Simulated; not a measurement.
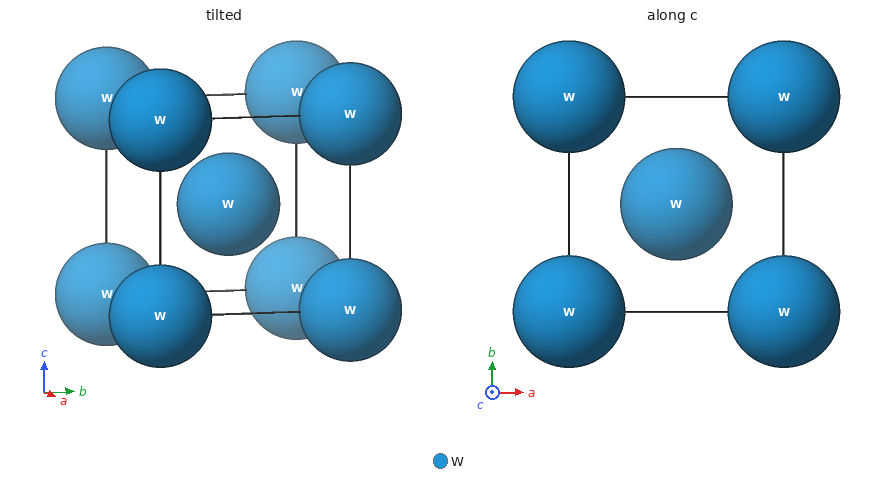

The image is a spheres-only drawing of a crystal, viewed slightly off an axis and along the c axis. One conventional unit cell is framed, with atoms on its boundary repeated.

Unit-cell dimensions: a = 3.18 Å, b = 3.18 Å, c = 3.18 Å, α = 90.00°, β = 90.00°, γ = 90.00°.

**Determine the atoms per cell.**

2 (tungsten), counting shared atoms by their share.

**What kind of lattice is this?**

Body-centred cubic.

**Name the space group.**

Im-3m (No. 229), with W on 2a.

**Structure type?**

Body-centred cubic (W type).

The model was built from the standard structure of this element. Earlier steps of the study may have refined or changed the cell and positions. A calculation with the program used it as input.

Cost: a run of the PBE single point with spin-orbit coupling behind this took 19 s (wall time) on 4 threads (processor not recorded). The program was a development build.
